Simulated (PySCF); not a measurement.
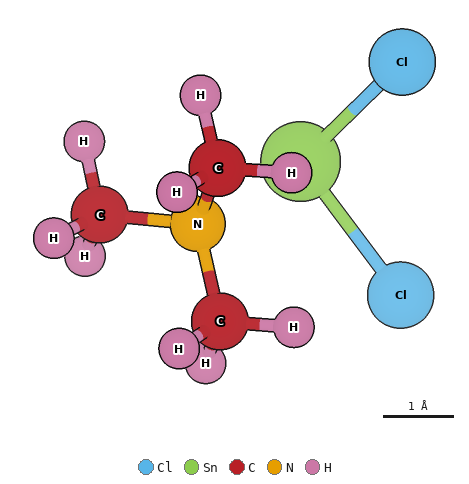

*The input geometry (ball-and-stick view, seen at a tilt). Sticks mark near contacts.*

# C3H9Cl2NSn: geometry relaxation

- system: C3H9Cl2NSn, SMILES [Cl][Sn][Cl].CN(C)C
- method: PBE0-D3(BJ)/def2-SVP geometry optimisation, gas phase (PySCF 2.14.0)

**Input**
```
{"job": {"xc": "PBE0", "basis": "def2-SVP", "d3": "d3bj", "grid": 2, "kind": "geom"}, "charge": 0, "multiplicity": 1, "parts": [{"atoms": "0-2", "charge": 0, "multiplicity": 1}, {"atoms": "3-15", "charge": 0, "multiplicity": 1}]}
Cl     0.511542    -1.508264     1.848113
Sn     0.060859     0.534585     0.678030
Cl     1.489933     0.196971    -1.217724
C      2.244209     1.366035     3.232026
N      1.724513     2.097916     2.085605
C      2.829333     2.517155     1.235327
C      0.978208     3.265491     2.531614
H      2.935597     1.980310     3.820897
H      1.420681     1.045804     3.867262
H      2.767336     0.479985     2.879706
H      2.441881     3.069493     0.381210
H      3.350601     1.636848     0.866417
H      3.536305     3.151828     1.782733
H      0.584192     3.795660     1.664211
H      1.612888     3.953800     3.103625
H      0.146962     2.950088     3.162019
```

The first line tells a small driver script what to run in PySCF; the rest is the geometry in Å.

Hardware: 1 CPU thread, shared host.

Launch command:
```bash
OMP_NUM_THREADS=1 python <driver script> task.json out
```

**The program's output**
```
step   0  E = -1308.40043535  max force = 0.011840
step   1  E = -1308.40592423  max force = 0.002942
step   2  E = -1308.40612990  max force = 0.005280
step   3  E = -1308.40642434  max force = 0.001055
step   4  E = -1308.40645347  max force = 0.000493
step   5  E = -1308.40646035  max force = 0.000177
optimisation converged
```

**Trajectory as extended XYZ (Å, eV, eV/Å), 6 frames, from step=0 to step=5**
```
16
Properties=species:S:1:pos:R:3:forces:R:3 step=0 energy=-35603.38932
Cl    0.5115   -1.5083    1.8481    0.2257  -0.1674   0.2389
Sn    0.0609    0.5346    0.6780   -0.4203   0.6088   0.2048
Cl    1.4899    0.1970   -1.2177    0.3470   0.0328  -0.1294
C     2.2442    1.3660    3.2320   -0.2305  -0.0712  -0.3222
N     1.7245    2.0979    2.0856    0.2292   0.0653   0.0944
C     2.8293    2.5172    1.2353   -0.3041  -0.2458  -0.0218
C     0.9782    3.2655    2.5316   -0.0515  -0.3812  -0.2321
H     2.9356    1.9803    3.8209    0.1969   0.2232   0.1830
H     1.4207    1.0458    3.8673   -0.2476  -0.1594   0.2450
H     2.7673    0.4800    2.8797    0.1730  -0.3630  -0.0359
H     2.4419    3.0695    0.3812   -0.0622   0.1712  -0.3347
H     3.3506    1.6368    0.8664    0.2218  -0.2650  -0.2104
H     3.5363    3.1518    1.7827    0.2023   0.2160   0.1794
H     0.5842    3.7957    1.6642   -0.1779   0.1955  -0.2158
H     1.6129    3.9538    3.1036    0.1908   0.1822   0.1694
H     0.1470    2.9501    3.1620   -0.2927  -0.0421   0.1876
16
Properties=species:S:1:pos:R:3:forces:R:3 step=1 energy=-35603.53868
Cl    0.5469   -1.3955    1.9147    0.0273   0.0511   0.0770
Sn    0.0108    0.6498    0.7246    0.0661   0.0133   0.0235
Cl    1.5256    0.2978   -1.1393    0.0513   0.0717   0.0275
C     2.2365    1.2502    3.1725    0.0338  -0.1199   0.0871
N     1.7312    1.9898    2.0229   -0.1005   0.0448  -0.0082
C     2.8298    2.4111    1.1626    0.0926   0.0039  -0.1144
C     0.9636    3.1476    2.4640   -0.0411   0.1513   0.0668
H     2.9226    1.8778    3.7740   -0.0280   0.0096  -0.0345
H     1.4037    0.9233    3.8099    0.0004  -0.0257  -0.0272
H     2.7714    0.3534    2.8364   -0.0235  -0.0380  -0.0222
H     2.4416    2.9657    0.2973    0.0004  -0.0350  -0.0136
H     3.3684    1.5340    0.7836   -0.0212  -0.0307  -0.0307
H     3.5356    3.0614    1.7150   -0.0393  -0.0141   0.0101
H     0.5601    3.6925    1.5976   -0.0023  -0.0275  -0.0073
H     1.5945    3.8464    3.0473   -0.0199  -0.0294  -0.0158
H     0.1225    2.8320    3.0989    0.0042  -0.0254  -0.0181
16
Properties=species:S:1:pos:R:3:forces:R:3 step=2 energy=-35603.54427
Cl    0.5690   -1.3674    1.9523    0.0310  -0.0142   0.0542
Sn    0.0445    0.6730    0.7468   -0.2715  -0.0848  -0.1401
Cl    1.5591    0.3306   -1.1199    0.0641   0.0159  -0.0155
C     2.2024    1.2139    3.1408    0.1081  -0.0039   0.1269
N     1.6964    1.9715    1.9990    0.1253   0.0626   0.0732
C     2.7976    2.3788    1.1300    0.1451   0.0735  -0.0081
C     0.9408    3.1364    2.4508   -0.0235   0.0934   0.0450
H     2.8958    1.8349    3.7404   -0.0311  -0.0065  -0.0347
H     1.3717    0.8874    3.7805   -0.0100  -0.0169  -0.0272
H     2.7273    0.3147    2.7938   -0.0368   0.0018  -0.0167
H     2.4141    2.9358    0.2646   -0.0165  -0.0257  -0.0088
H     3.3238    1.4943    0.7492   -0.0378  -0.0009  -0.0059
H     3.5100    3.0214    1.6826   -0.0419  -0.0208  -0.0036
H     0.5372    3.6846    1.5869   -0.0046  -0.0144  -0.0053
H     1.5773    3.8278    3.0351    0.0041  -0.0478  -0.0231
H     0.1004    2.8196    3.0857   -0.0040  -0.0113  -0.0102
16
Properties=species:S:1:pos:R:3:forces:R:3 step=3 energy=-35603.55228
Cl    0.5576   -1.3649    1.9583    0.0052   0.0255   0.0146
Sn    0.0192    0.6624    0.7306   -0.0098  -0.0174  -0.0174
Cl    1.5566    0.3331   -1.1238    0.0168   0.0148   0.0202
C     2.2172    1.2127    3.1476    0.0203   0.0501  -0.0123
N     1.7152    1.9807    2.0091   -0.0528  -0.0382  -0.0397
C     2.8138    2.3832    1.1320   -0.0021   0.0100   0.0542
C     0.9545    3.1442    2.4605    0.0288  -0.0423  -0.0148
H     2.9110    1.8275    3.7511    0.0036  -0.0068   0.0012
H     1.3823    0.8838    3.7803   -0.0032  -0.0058  -0.0083
H     2.7349    0.3127    2.7921   -0.0121   0.0063  -0.0054
H     2.4242    2.9347    0.2658   -0.0067  -0.0063  -0.0025
H     3.3315    1.4941    0.7505   -0.0122   0.0042   0.0027
H     3.5286    3.0259    1.6791    0.0038  -0.0006  -0.0042
H     0.5500    3.6885    1.5946    0.0050   0.0028   0.0013
H     1.5877    3.8356    3.0459    0.0131   0.0019   0.0064
H     0.1134    2.8214    3.0915    0.0022   0.0017   0.0039
16
Properties=species:S:1:pos:R:3:forces:R:3 step=4 energy=-35603.55308
Cl    0.5547   -1.3571    1.9651   -0.0027   0.0154   0.0063
Sn    0.0153    0.6633    0.7266    0.0019  -0.0174  -0.0125
Cl    1.5630    0.3363   -1.1194    0.0100   0.0052   0.0131
C     2.2175    1.2091    3.1424   -0.0015   0.0065  -0.0039
N     1.7124    1.9752    2.0049   -0.0253  -0.0093  -0.0139
C     2.8114    2.3805    1.1310   -0.0041   0.0016   0.0065
C     0.9567    3.1392    2.4599    0.0046  -0.0094  -0.0019
H     2.9121    1.8236    3.7449    0.0023  -0.0009  -0.0028
H     1.3832    0.8787    3.7752    0.0033  -0.0053   0.0013
H     2.7336    0.3097    2.7843    0.0009  -0.0039   0.0031
H     2.4211    2.9314    0.2648    0.0041   0.0000  -0.0038
H     3.3285    1.4916    0.7489    0.0036   0.0027  -0.0036
H     3.5254    3.0230    1.6791    0.0001  -0.0004   0.0004
H     0.5528    3.6871    1.5960    0.0016   0.0059   0.0033
H     1.5951    3.8261    3.0453    0.0008   0.0052   0.0046
H     0.1161    2.8182    3.0924    0.0004   0.0041   0.0038
16
Properties=species:S:1:pos:R:3:forces:R:3 step=5 energy=-35603.55326
Cl    0.5486   -1.3495    1.9734   -0.0053  -0.0014   0.0005
Sn    0.0135    0.6621    0.7201   -0.0035   0.0015  -0.0047
Cl    1.5745    0.3360   -1.1141    0.0091  -0.0079   0.0024
C     2.2164    1.2049    3.1354   -0.0065  -0.0071   0.0012
N     1.7075    1.9728    2.0006    0.0046   0.0006   0.0017
C     2.8071    2.3802    1.1282   -0.0027   0.0004  -0.0088
C     0.9571    3.1375    2.4621   -0.0090   0.0004  -0.0005
H     2.9133    1.8189    3.7356    0.0026   0.0003   0.0000
H     1.3849    0.8723    3.7707    0.0012   0.0021   0.0012
H     2.7309    0.3057    2.7746    0.0045  -0.0010   0.0001
H     2.4182    2.9326    0.2623    0.0006   0.0046   0.0012
H     3.3244    1.4925    0.7440    0.0041   0.0012   0.0007
H     3.5204    3.0211    1.6787    0.0008   0.0026   0.0008
H     0.5533    3.6910    1.6017    0.0006   0.0021   0.0016
H     1.5999    3.8197    3.0485   -0.0018   0.0011   0.0015
H     0.1170    2.8180    3.0960    0.0006   0.0002   0.0011
```

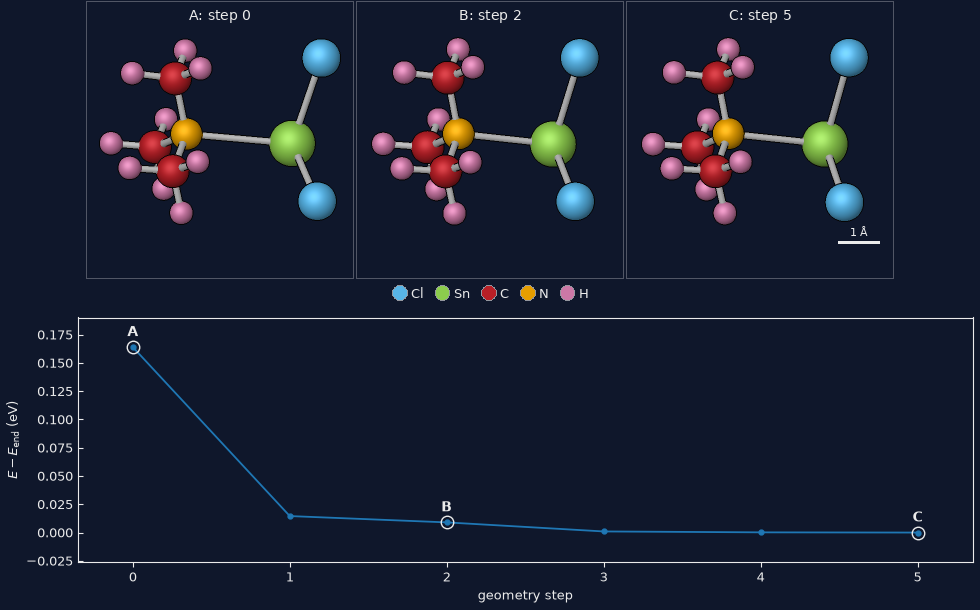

*Frames of the relaxation (ball-and-stick view, seen at a tilt) above the curves, on which the letters mark them (steps are counted from 0).*

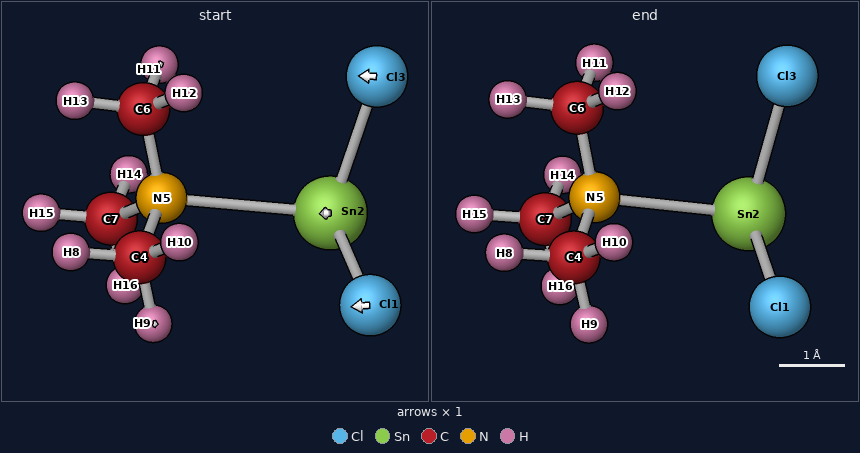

*Before (left) and after (right) the relaxation, at one scale (ball-and-stick view, seen at a tilt). The white arrows give the displacements, at true length.*

The atom that moves furthest after the best rigid fit is Cl1 (0.32 Å). Largest moves by element: Cl 0.32 Å, Sn 0.21 Å, H 0.09 Å, C 0.07 Å, N 0.05 Å. Distances before and after: Sn2–N5 2.682 → 2.495 Å, Cl1–Sn2 2.397 → 2.430 Å, C4–H8 1.096 → 1.106 Å, C4–H10 1.088 → 1.097 Å. Among the angles that change: Cl1–Sn2–N5 97.1° → 91.2°, Sn2–N5–C7 108.1° → 103.4°. Over 5 geometry steps the energy falls by 0.164 eV. Largest force component: 0.61 eV/Å at the start, 0.0091 eV/Å at the end. (Atoms are counted from 1 in the order of the input.)

**Results in brief**

```tsv
quantity	value
outcome	converged
total energy	−1308.406460 hartree
dipole moment	6.20 D
point group	C1
wall time	3.6 min
peak memory	0.7 GiB
```

Hardware used: one thread of Arm Neoverse N1. The machine was shared with other jobs.
